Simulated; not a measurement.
# Preparing SiO2 (P3_121) as a host crystal

Aim: the runs on the perfect crystal SiO2 (P3_121) that a defect calculation needs first.

Method: plane-wave PAW DFT, PBE; relaxation of the defect-free supercell from its symmetric sites, in the first sound run; inputs show where later runs differ.

## 1. Starting point

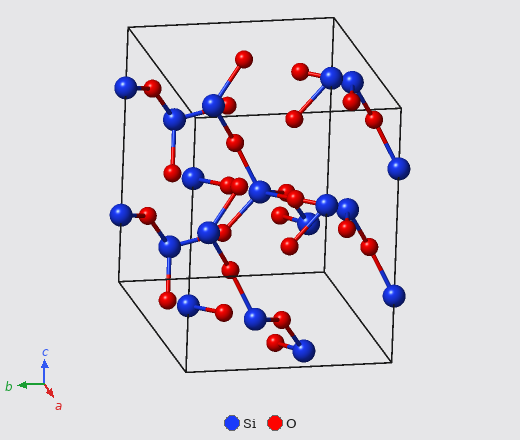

The starting structure, seen from a free direction (silicon blue, oxygen red). Some periodic images of atoms are drawn too.

## 2. Defect free supercell relaxed from its symmetric sites

This cell, the one that will hold the defects, is built from the relaxed host. Its coarser k-points can move the atoms a little, so it is relaxed from the symmetric sites, as the reference for the test of stability.

Contents of pristine.symmetric/input.yaml:

```yaml
crystal:
  lattice:
    - [-2.5105137133, 4.3483373046, 5.5094760391]
    - [5.0210274266, 0.0, 5.5094760391]
    - [5.0210274266, 8.6966746091, 0.0]
  atoms:
    - { symbol: Si, position: [0.4283729999, 0.9049603335, 0.2858135] }
    - { symbol: Si, position: [0.9283729999, 0.4049603335, 0.0358135] }
    - { symbol: Si, position: [0.0716270001, 0.5950396665, 0.2024801668] }
    - { symbol: Si, position: [0.5716270001, 0.0950396665, 0.4524801668] }
    - { symbol: Si, position: [0.0, 0.0, 0.2617063332] }
    - { symbol: Si, position: [0.5, 0.5, 0.0117063332] }
    - { symbol: O, position: [0.0232268755, 0.1820891835, 0.1162042662] }
    - { symbol: O, position: [0.5232268755, 0.6820891835, 0.3662042662] }
    - { symbol: O, position: [0.4765735541, 0.0620758383, 0.3411443769] }
    - { symbol: O, position: [0.9765735541, 0.5620758383, 0.0911443769] }
    - { symbol: O, position: [0.3081736589, 0.5638090668, 0.1386643126] }
    - { symbol: O, position: [0.8081736589, 0.0638090668, 0.3886643126] }
    - { symbol: O, position: [0.4767731245, 0.3179108165, 0.4688622957] }
    - { symbol: O, position: [0.9767731245, 0.8179108165, 0.2188622957] }
    - { symbol: O, position: [0.0234264459, 0.4379241617, 0.3604690731] }
    - { symbol: O, position: [0.5234264459, 0.9379241617, 0.1104690731] }
    - { symbol: O, position: [0.1918263411, 0.9361909332, 0.3246556754] }
    - { symbol: O, position: [0.6918263411, 0.4361909332, 0.0746556754] }
    - { symbol: Si, position: [0.4283729999, 0.9049603335, 0.7858135] }
    - { symbol: Si, position: [0.9283729999, 0.4049603335, 0.5358135] }
    - { symbol: Si, position: [0.0716270001, 0.5950396665, 0.7024801668] }
    - { symbol: Si, position: [0.5716270001, 0.0950396665, 0.9524801668] }
    - { symbol: Si, position: [0.0, 0.0, 0.7617063332] }
    - { symbol: Si, position: [0.5, 0.5, 0.5117063332] }
    - { symbol: O, position: [0.0232268755, 0.1820891835, 0.6162042662] }
    - { symbol: O, position: [0.5232268755, 0.6820891835, 0.8662042662] }
    - { symbol: O, position: [0.4765735541, 0.0620758383, 0.8411443769] }
    - { symbol: O, position: [0.9765735541, 0.5620758383, 0.5911443769] }
    - { symbol: O, position: [0.3081736589, 0.5638090668, 0.6386643126] }
    - { symbol: O, position: [0.8081736589, 0.0638090668, 0.8886643126] }
    - { symbol: O, position: [0.4767731245, 0.3179108165, 0.9688622957] }
    - { symbol: O, position: [0.9767731245, 0.8179108165, 0.7188622957] }
    - { symbol: O, position: [0.0234264459, 0.4379241617, 0.8604690731] }
    - { symbol: O, position: [0.5234264459, 0.9379241617, 0.6104690731] }
    - { symbol: O, position: [0.1918263411, 0.9361909332, 0.8246556755] }
    - { symbol: O, position: [0.6918263411, 0.4361909332, 0.5746556754] }
basis:
  ecutwfc: 420
  xc_grid: 2
hamiltonian:
  xc: pbe
kpoints:
  mp_grid: { grid: [1, 1, 1] }
scf:
  occupations: { method: fermi_dirac, width: 0.01 }
  max_iter: 80
output:
  forces: true
relax:
  f_tol: 0.01
  max_steps: 60
  escape_saddle: false
checkpoint:
  write: "../pristine.symmetric.run"
  compress: false
  write_wavefunctions: false
  write_every: 100000
```

Started as:

```console
$ dft run input.yaml --threads 4 --pin off --max-ram 7536MiB --backend cpu --events-out ev --progress --plain --runs-dir out
```

Numbers of over 12 decimals in the logs are rounded to 6 here.

The program printed:

```text
[... repeated set-up lines and file paths are left out, and long positions are rounded to six places ...]
Engine: dft, x86_64-unknown-linux-gnu
Pseudopotentials: kind: paw
Pseudopotential: Si, paw, valence charge 4, recommended cutoff 420 eV (normal), Si.paw
Pseudopotential: O, paw, valence charge 6, recommended cutoff 420 eV (normal), O.paw
Functional definition: PBE
  parameter kappa = 0.804
  parameter beta = 0.066725
  exchange = pbe_x(kappa = kappa, mu = beta*pi^2/3)
  correlation = pbe_c(beta = beta)
Crystal: 36 atoms, lattice volume = 481.156 Å³
Basis set: ecut = 420 eV, 9407 PW (Γ), exchange–correlation on 100×100×144 points (8 copies of the dense FFT grid, shifted against one another)
Bands: 132, of which v1, the nominal top of the filled ones, is band 96 counted from 1 (95 counted from 0)
Symmetry: 4 space group operations
Space group: P3121 (ITA 152), of the structure as read, at distance tolerance 7.8e-5 Å
k-points: 1
Non-local potential: Si, projectors of the file, l = 0: 2, l = 1: 2, l = 2: 2
Non-local potential: O, projectors of the file, l = 0: 2, l = 1: 2, l = 2: 1
PAW form: soft (Blöchl's): semilocal exchange-correlation on the pseudo side does not see the compensation charge
PAW one-centre angular grid: Si, 110 points (default); XC on 64 Gauss nodes
PAW one-centre angular grid: O, 110 points (default); XC on 64 Gauss nodes
Initial density: superposition of atomic densities (neutral atoms: chi_scale 0, normalization atom), corrected by the library's trained network
Initial wavefunctions: pseudopotential atomic-orbital guess
Functional: x = pbe(κ = 0.804, μ = 0.219515), c = pbe(β = 0.066725)
SCF iter   1: F=—  HF=-21288.697413 eV  |F-HF|=—  |Δ(HF+E_count)|=         —  Δρ=1.69e-3  dr2=6.00e-3  ethr=1.77e-3  ⟨swp⟩=7.0  Hψ=652  notcnv=0  defer=12
preconditioner: auto → Resta (q_TF=auto, 2.341 Å⁻¹)  ε∞=3.0  [insulator: Δε(μ)=5.818 eV  Ē_g=16.628 eV  σ=0.010 eV  W_gap=1.00  n_scr=102 (ndim 8)  ℏωp=23.5 eV  f_vac=0.150  D(μ)=0.00/eV (n_scr^D=0)  ε∞_Penn≈3.0]
SCF iter   2: F=—  HF=-21288.699017 eV  |F-HF|=—  |Δ(HF+E_count)|=   1.60e-3  Δρ=7.01e-4  dr2=7.69e-4  ethr=3.13e-6  ⟨swp⟩=3.0  Hψ=230  notcnv=0  defer=32
SCF iter   3: F=—  HF=-21288.701722 eV  |F-HF|=—  |Δ(HF+E_count)|=   2.70e-3  Δρ=2.28e-4  dr2=1.40e-4  ethr=4.01e-7  ⟨swp⟩=2.0  Hψ=176  notcnv=0  defer=32
SCF iter   4: F=—  HF=-21288.701954 eV  |F-HF|=—  |Δ(HF+E_count)|=   2.32e-4  Δρ=5.05e-5  dr2=1.06e-5  ethr=7.31e-8  ⟨swp⟩=2.0  Hψ=192  notcnv=0  defer=32
iter 5 did not close the SCF: its close was put off for the readings that it lacked (scf_convergence_deferred on its scf_iter line)
SCF iter   5: F=-21288.701968 eV  HF=-21288.701968 eV  |F-HF|=9.54e-9  |Δ(HF+E_count)|=   1.41e-5  Δρ=2.45e-5  dr2=2.28e-6  ethr=5.53e-9  ⟨swp⟩=2.0  Hψ=188  notcnv=0  defer=32
SCF iter   6: F=-21288.701969 eV  HF=-21288.701969 eV  |F-HF|=1.99e-7  |Δ(HF+E_count)|=   8.07e-7  Δρ=6.46e-6  dr2=1.77e-7  ethr=1.19e-9  ⟨swp⟩=2.0  Hψ=420  notcnv=0
SCF 1 converged in 6 iterations: F = -21288.701969 eV  dr2 = 1.77e-7
  greatest PAW one-centre occupation: 0.860 electrons in one spin orbital (limit 2), on the O atom at site 33 (counted from 0), in its partial waves of l = 0
relax step   1: F+E_penalty+E_count = -21288.70196899 eV  Δ(F+E_penalty+E_count) = +0.000e0 eV  max|allowed force component| = 8.738e-2 eV/Å  Δτ_max = 0.0000 Å  (6 SCF iters, dr2 threshold 2.50e-6 eV, accepted)
[... the SCF cycles and remarks between the steps are left out from here to the last step ...]
relax step   2: F+E_penalty+E_count = -21288.70394721 eV  Δ(F+E_penalty+E_count) = -1.978e-3 eV  max|allowed force component| = 7.002e-2 eV/Å  Δτ_max = 0.0024 Å  (4 SCF iters, dr2 threshold 4.77e-7 eV, accepted)
relax step   3: F+E_penalty+E_count = -21288.70865460 eV  Δ(F+E_penalty+E_count) = -4.707e-3 eV  max|allowed force component| = 3.244e-2 eV/Å  Δτ_max = 0.0134 Å  (6 SCF iters, dr2 threshold 3.06e-7 eV, accepted)
relax step   4: F+E_penalty+E_count = -21288.70931118 eV  Δ(F+E_penalty+E_count) = -6.566e-4 eV  max|allowed force component| = 2.863e-2 eV/Å  Δτ_max = 0.0046 Å  (5 SCF iters, dr2 threshold 2.26e-7 eV, accepted)
relax step   5: F+E_penalty+E_count = -21288.70817216 eV  Δ(F+E_penalty+E_count) = +1.139e-3 eV  max|allowed force component| = 4.605e-2 eV/Å  Δτ_max = 0.0224 Å  (7 SCF iters, dr2 threshold 1.76e-7 eV, rejected (line search))
relax step   6: F+E_penalty+E_count = -21288.71020865 eV  Δ(F+E_penalty+E_count) = -8.975e-4 eV  max|allowed force component| = 1.547e-2 eV/Å  Δτ_max = 0.0098 Å  (7 SCF iters, accepted)
relax step   7: F+E_penalty+E_count = -21288.71025395 eV  Δ(F+E_penalty+E_count) = -4.530e-5 eV  max|allowed force component| = 1.229e-2 eV/Å  Δτ_max = 0.0016 Å  (5 SCF iters, accepted)
SCF iter   1: F=—  HF=-21288.709335 eV  |F-HF|=—  |Δ(HF+E_count)|=         —  Δρ=2.32e-4  dr2=1.96e-4  ethr=1.11e-6  ⟨swp⟩=2.0  Hψ=259  notcnv=0  defer=32
SCF iter   2: F=—  HF=-21288.709289 eV  |F-HF|=—  |Δ(HF+E_count)|=   4.63e-5  Δρ=1.20e-4  dr2=5.29e-5  ethr=1.02e-7  ⟨swp⟩=1.0  Hψ=152  notcnv=0  defer=32
SCF iter   3: F=—  HF=-21288.710239 eV  |F-HF|=—  |Δ(HF+E_count)|=   9.50e-4  Δρ=5.17e-5  dr2=8.76e-6  ethr=2.76e-8  ⟨swp⟩=2.0  Hψ=189  notcnv=0  defer=32
SCF iter   4: F=—  HF=-21288.710237 eV  |F-HF|=—  |Δ(HF+E_count)|=   2.16e-6  Δρ=1.19e-5  dr2=3.74e-7  ethr=4.56e-9  ⟨swp⟩=2.0  Hψ=183  notcnv=0  defer=32
SCF iter   5: F=-21288.710237 eV  HF=-21288.710237 eV  |F-HF|=1.98e-8  |Δ(HF+E_count)|=   1.22e-7  Δρ=3.44e-6  dr2=4.41e-8  ethr=5.21e-11  ⟨swp⟩=4.0  Hψ=423  notcnv=0
SCF 8 converged in 5 iterations: F = -21288.710237 eV  dr2 = 4.41e-8
relax step   8: F+E_penalty+E_count = -21288.71023677 eV  Δ(F+E_penalty+E_count) = +1.718e-5 eV  max|allowed force component| = 8.007e-3 eV/Å  Δτ_max = 0.0023 Å  (5 SCF iters, accepted)
SCF converged after 5 iterations
Free energy (F): -21288.710237 eV
Harris-Foulkes:  -21288.710237 eV  (|F-HF|=1.98e-8)
Internal energy: -21288.710237 eV  (E = F + TS)
E sigma→0 (E₀):  -21288.710237 eV
Fermi energy:    4.766340 eV
--- Per-component energies (eV) ---
  E_band       = -914.972046
  E_kinetic    = 4817.149976
  E_local      = -12230.625993  (includes V_loc(G=0)·N_el)
  E_nonlocal   = 1437.406601
  E_hartree    = 4408.910254
  E_xc         = -2446.596430
  E_vxc        = -2839.275028  (∫ρ·V_xc dr)
  E_paw        = -9973.442242  (= ΣΔE_a)
  E_vpaw       = -917.522062  (= ΣTr[D̂ρ^β])
  E_aug_tail   = 0.062470  (compensation charges beyond the density's cutoff)
  E_ewald      = -7301.574872
  E_smearing   = -0.000000  (= −TS)
  E_closure    = 0.000000  (closes the sum)
  Σ components = -21288.710237   (vs F -21288.710237, Δ=0.00e0)
--- Forces (eV/Å), atoms counted from 1 ---
  atom   1  Si     0.00369537    -0.00270925    -0.00084425
  atom   2  Si     0.00369537    -0.00270925    -0.00084425
  atom   3  Si    -0.00176601    -0.00080943     0.00049775
  atom   4  Si    -0.00176601    -0.00080943     0.00049775
  atom   5  Si     0.00277248     0.00389309    -0.00039260
  atom   6  Si     0.00277248     0.00389309    -0.00039260
  atom   7  O      0.00293549     0.00003597     0.00285843
  atom   8  O      0.00293549     0.00003597     0.00285843
  atom   9  O     -0.00420754     0.00682667    -0.00248847
  atom  10  O     -0.00420754     0.00682667    -0.00248847
  atom  11  O      0.00152073    -0.00221316     0.00028619
  atom  12  O      0.00152073    -0.00221316     0.00028619
  atom  13  O      0.00088680    -0.00800589    -0.00071967
  atom  14  O      0.00088680    -0.00800589    -0.00071967
  atom  15  O     -0.00332161     0.00024821    -0.00139075
  atom  16  O     -0.00332161     0.00024821    -0.00139075
  atom  17  O     -0.00248661     0.00274274     0.00219074
  atom  18  O     -0.00248661     0.00274274     0.00219074
  atom  19  Si     0.00369537    -0.00270925    -0.00084425
  atom  20  Si     0.00369537    -0.00270925    -0.00084425
  atom  21  Si    -0.00176601    -0.00080943     0.00049775
  atom  22  Si    -0.00176601    -0.00080943     0.00049775
  atom  23  Si     0.00277248     0.00389309    -0.00039260
  atom  24  Si     0.00277248     0.00389309    -0.00039260
  atom  25  O      0.00293549     0.00003597     0.00285843
  atom  26  O      0.00293549     0.00003597     0.00285843
  atom  27  O     -0.00420754     0.00682667    -0.00248847
  atom  28  O     -0.00420754     0.00682667    -0.00248847
  atom  29  O      0.00152073    -0.00221316     0.00028619
  atom  30  O      0.00152073    -0.00221316     0.00028619
  atom  31  O      0.00088680    -0.00800589    -0.00071967
  atom  32  O      0.00088680    -0.00800589    -0.00071967
  atom  33  O     -0.00332161     0.00024821    -0.00139075
  atom  34  O     -0.00332161     0.00024821    -0.00139075
  atom  35  O     -0.00248661     0.00274274     0.00219074
  atom  36  O     -0.00248661     0.00274274     0.00219074
  max |Σ_I F_I| component: 1.16e-4 eV/Å
--- Relaxed structure (8 steps of the walk, 7 accepted, 0 SCFs on fresh bases) ---
  F+E_penalty+E_count = -21288.71023677 eV   max|allowed force component| = 8.007e-3 eV/Å
  atoms:
    - { symbol: Si, position: [0.428740, 0.904907, 0.285563] }
    - { symbol: Si, position: [0.928740, 0.404907, 0.035563] }
    - { symbol: Si, position: [0.071795, 0.595129, 0.202731] }
    - { symbol: Si, position: [0.571795, 0.095129, 0.452731] }
    - { symbol: Si, position: [-0.000619, 0.000294, 0.261571] }
    - { symbol: Si, position: [0.499381, 0.500294, 0.011571] }
    - { symbol: O, position: [0.022150, 0.181240, 0.115354] }
    - { symbol: O, position: [0.522150, 0.681240, 0.365354] }
    - { symbol: O, position: [0.476244, 0.061839, 0.341703] }
    - { symbol: O, position: [0.976244, 0.561839, 0.091703] }
    - { symbol: O, position: [0.308133, 0.566967, 0.138152] }
    - { symbol: O, position: [0.808133, 0.066967, 0.388152] }
    - { symbol: O, position: [0.474946, 0.316525, 0.471752] }
    - { symbol: O, position: [0.974946, 0.816525, 0.221752] }
    - { symbol: O, position: [0.025974, 0.437148, 0.360555] }
    - { symbol: O, position: [0.525974, 0.937148, 0.110555] }
    - { symbol: O, position: [0.192637, 0.935951, 0.322620] }
    - { symbol: O, position: [0.692637, 0.435951, 0.072620] }
    - { symbol: Si, position: [0.428740, 0.904907, 0.785563] }
    - { symbol: Si, position: [0.928740, 0.404907, 0.535563] }
    - { symbol: Si, position: [0.071795, 0.595129, 0.702731] }
    - { symbol: Si, position: [0.571795, 0.095129, 0.952731] }
    - { symbol: Si, position: [-0.000619, 0.000294, 0.761571] }
    - { symbol: Si, position: [0.499381, 0.500294, 0.511571] }
    - { symbol: O, position: [0.022150, 0.181240, 0.615354] }
    - { symbol: O, position: [0.522150, 0.681240, 0.865354] }
    - { symbol: O, position: [0.476244, 0.061839, 0.841703] }
    - { symbol: O, position: [0.976244, 0.561839, 0.591703] }
    - { symbol: O, position: [0.308133, 0.566967, 0.638152] }
    - { symbol: O, position: [0.808133, 0.066967, 0.888152] }
    - { symbol: O, position: [0.474946, 0.316525, 0.971752] }
    - { symbol: O, position: [0.974946, 0.816525, 0.721752] }
    - { symbol: O, position: [0.025974, 0.437148, 0.860555] }
    - { symbol: O, position: [0.525974, 0.937148, 0.610555] }
    - { symbol: O, position: [0.192637, 0.935951, 0.822620] }
    - { symbol: O, position: [0.692637, 0.435951, 0.572620] }
```

Run time: 13 s. Hardware: 4 threads of Intel Xeon Platinum 8488C (Sapphire Rapids), shared host; peak memory 0.67 GiB.

Relaxation path:

| step | energy less that of the first step (eV) | largest force component (eV/Å) |
| --- | --- | --- |
| 1 | 0.0000 | 0.0874 |
| 2 | -0.0020 | 0.0700 |
| 3 | -0.0067 | 0.0324 |
| 4 | -0.0073 | 0.0286 |
| 5 | -0.0062 | 0.0460 |
| 6 | -0.0082 | 0.0155 |
| 7 | -0.0083 | 0.0123 |
| 8 | -0.0083 | 0.0080 |

Relaxation step 5 was tried and not accepted.

The run keeps the 4 symmetry operations that it works with, so distortions that break them were not tested.

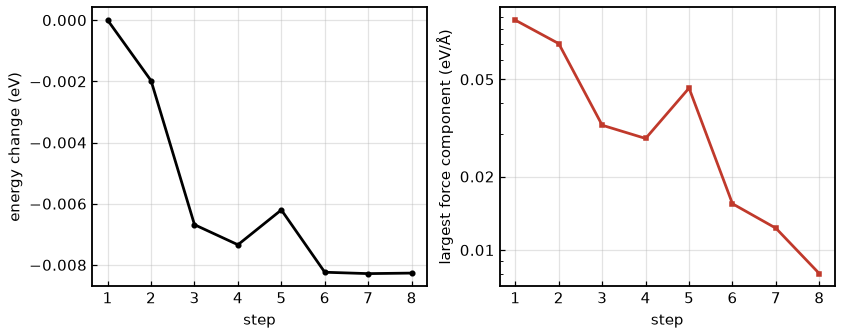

Energy and largest force along the relaxation.

The atoms that moved most (Å):

| atom | dx | dy | dz | length |
| --- | --- | --- | --- | --- |
| O14 | 0.012 | 0.017 | -0.018 | 0.027 |
| O13 | 0.012 | 0.017 | -0.018 | 0.027 |
| O31 | 0.012 | 0.017 | -0.018 | 0.027 |
| O32 | 0.012 | 0.017 | -0.018 | 0.027 |
| O12 | 0.013 | -0.005 | 0.017 | 0.022 |
| O11 | 0.013 | -0.005 | 0.017 | 0.022 |
| O30 | 0.013 | -0.005 | 0.017 | 0.022 |
| O29 | 0.013 | -0.005 | 0.017 | 0.022 |

The relaxed structure:

```xyz
36
Lattice="-2.5105 4.3483 5.5095 5.0210 0.0000 5.5095 5.0210 8.6967 0.0000" Properties=species:S:1:pos:R:3 pbc="T T T"
Si    4.9010    4.3478    7.3477
Si   -0.1200    4.3478    7.3477
Si    3.8258    2.0753    3.6744
Si    1.3153    6.4236    3.6744
Si    1.3164    2.2721   -0.0018
Si    1.3164    2.2721    5.5077
O     1.4336    1.0995    1.1206
O     3.9441    5.4478    6.6300
O     0.8306    5.0426    2.9646
O     0.8306    5.0426    8.4740
O     2.7668    2.5413    4.8213
O     0.2563    6.8897    4.8213
O     2.7656    6.1679    4.3606
O     2.7656    6.1679    9.8701
O     3.9401    3.2486    2.5516
O     3.9401    3.2486    8.0610
O     5.8357    3.6434    6.2179
O     0.8147    3.6434    6.2179
Si    7.4115    8.6961    7.3477
Si    2.3905    8.6961    7.3477
Si    6.3363    6.4236    3.6744
Si    3.8258   10.7719    3.6744
Si    3.8269    6.6204   -0.0018
Si    3.8269    6.6204    5.5077
O     3.9441    5.4478    1.1206
O     6.4546    9.7962    6.6300
O     3.3411    9.3909    2.9646
O     3.3411    9.3909    8.4740
O     5.2774    6.8897    4.8213
O     2.7668   11.2380    4.8213
O     5.2761   10.5162    4.3606
O     5.2761   10.5162    9.8701
O     6.4506    7.5969    2.5516
O     6.4506    7.5969    8.0610
O     8.3462    7.9917    6.2179
O     3.3252    7.9917    6.2179
```

The relaxation ends 0.2 meV an atom lower, with a largest force component of 0.0080 eV/Å.

(Continued in part 2 of 2.)

[Logs are printed without paths, hosts, clocks, repeated set-up lines and the standing remarks that a program may print on its own settings, such as how far it seeks lower states.]

[Hosts, paths, dates, database ids (printed as entryN), source tags and the programs' standing remarks are cut or masked in the printed files.]

[Runs of the host that timed out are not shown.]

[For some hosts the program warned that the k-mesh of the response run may be too coarse for force constants and the static dielectric constant; such warnings are not always shown.]
